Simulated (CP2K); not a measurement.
# CH4BNSi (SMILES B1N=C[SiH2]1): an attempt with CP2K

Wanted: energy and forces of CH4BNSi.

The results are computed with CP2K 2026.2.

4 further runs of the same task are left out: 4 set aside as unsound or not needed.

**1. Starting point**

The species is CH4BNSi (8 atoms), meant as a singlet with charge 0. As SMILES, `B1N=C[SiH2]1`. The shape is that of a GFN2-xTB optimisation.

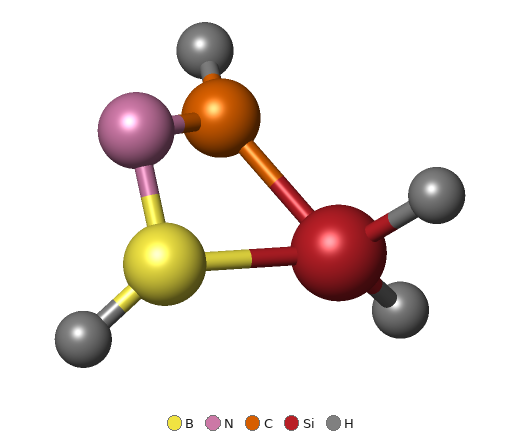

The structure, seen from a chosen angle (boron yellow, nitrogen pink, carbon orange, silicon red, hydrogen grey).

**2. The run**

Input file calc.inp:

```
&GLOBAL
 PROJECT_NAME calc
 RUN_TYPE ENERGY_FORCE
 PRINT_LEVEL MEDIUM
&END GLOBAL

&FORCE_EVAL
 METHOD QS
 &DFT
  &QS
   METHOD AM1
   EPS_DEFAULT 1.0E-10
   &SE
    &COULOMB
     CUTOFF [angstrom] 50
     RC_RANGE [angstrom] 0
    &END COULOMB
    &EXCHANGE
     CUTOFF [angstrom] 50
     RC_RANGE [angstrom] 0
    &END EXCHANGE
   &END SE
  &END QS
  &POISSON
   PERIODIC NONE
   POISSON_SOLVER ANALYTIC
  &END POISSON
  # SCF settings
  &SCF
   SCF_GUESS ATOMIC
   EPS_SCF 1.0E-07
   MAX_SCF 2
   ADDED_MOS 2
   &DIAGONALIZATION
    ALGORITHM STANDARD
   &END DIAGONALIZATION
   &MIXING
    METHOD DIRECT_P_MIXING
    ALPHA 0.4
   &END MIXING
  &END SCF
  # extra output
  &PRINT
   &MOMENTS
    PERIODIC F
    REFERENCE COM
    MAX_MOMENT 1
   &END MOMENTS
   &MO ON
    ENERGIES T
    OCCUPATION_NUMBERS T
    NDIGITS 6
    &EACH
     QS_SCF 0
    &END EACH
    ADD_LAST NUMERIC
   &END MO
   &HIRSHFELD OFF
   &END HIRSHFELD
  &END PRINT
 &END DFT
 &SUBSYS
  # box in angstrom
  &CELL
   ABC 15.3 15.8 14.7
   PERIODIC NONE
  &END CELL
  &COORD
   B     -0.466510     1.161690    -0.035820
   N      0.449870     1.015760     1.067980
   C      0.873910    -0.103520     0.572890
   Si    -0.600700    -0.744360    -0.464370
   H     -0.564120     2.179810    -0.597870
   H      1.919750    -0.379020     0.688490
   H     -0.275220    -1.508050    -1.678540
   H     -1.336980    -1.622300     0.447230
  &END COORD
  &TOPOLOGY
   &CENTER_COORDINATES
   &END CENTER_COORDINATES
  &END TOPOLOGY
 &END SUBSYS
 # extra output
 &PRINT
  &FORCES ON
  &END FORCES
 &END PRINT
&END FORCE_EVAL
```

Command:

```bash
$ OMP_NUM_THREADS=1 cp2k.psmp -i calc.inp > calc.out 2>&1
```

Output:

```text
CP2K| version string:                                       CP2K version 2026.2
 CP2K| Input file name                                                  calc.inp

 GLOBAL| Basis set file name                                           BASIS_SET
 GLOBAL| Potential file name                                           POTENTIAL
 GLOBAL| Coordinate file name                                      __STD_INPUT__
 GLOBAL| Method name                                                        CP2K
 GLOBAL| Project name                                                       calc
 GLOBAL| Run type                                                   ENERGY_FORCE
 GLOBAL| FFT library                                                       FFTW3
 GLOBAL| Diagonalization library                                       ScaLAPACK
 GLOBAL| Global print level                                               MEDIUM
 GLOBAL| Total number of message passing processes                             1
 GLOBAL| Number of threads for this process                                    1
 GLOBAL| CPU model name                                 Intel(R) Xeon(R) 6975P-C

[... 168 lines left out ...]
  Step     Update method      Time    Convergence         Total energy    Change
[... 4 lines left out ...]
  Leaving inner SCF loop after reaching     2 steps.

  Core-core repulsion energy [eV]:                           1038.53481474244745
  Core Hamiltonian energy [eV]:                              -767.59451669782970
  Two-electron integral energy [eV]:                        -1427.30659084051308
  Electronic energy [eV]:                                   -1481.24781211808636

  Total energy [eV]:                                         -442.71299737563879

  Atomic reference energy [eV]:                               543.46105546260867
  Heat of formation [kcal/mol]:                              2323.30559656057676

 *******************************************************************************
 *   ___                                                                       *
 *  /   \                                                                      *
 * [ABORT]                                                                     *
 *  \___/     SCF run NOT converged. To continue the calculation regardless,   *
 *    |             please set the keyword IGNORE_CONVERGENCE_FAILURE.         *
 *  O/|                                                                        *
 * /| |                                                                        *
 * / \                                                            qs_scf.F:702 *
 *******************************************************************************

 ===== Routine Calling Stack =====

            4 scf_env_do_scf
            3 qs_energies
            2 qs_forces
            1 CP2K
```

Wall time 0.81 s (1 thread of Intel Xeon 6975P-C (Granite Rapids), shared host); peak memory 0.18 GiB.

**3. Reading the log**

No converged result was reached.

The log says `\___/     SCF run NOT converged. To continue the calculation regardless,`. Cause: few scf steps.
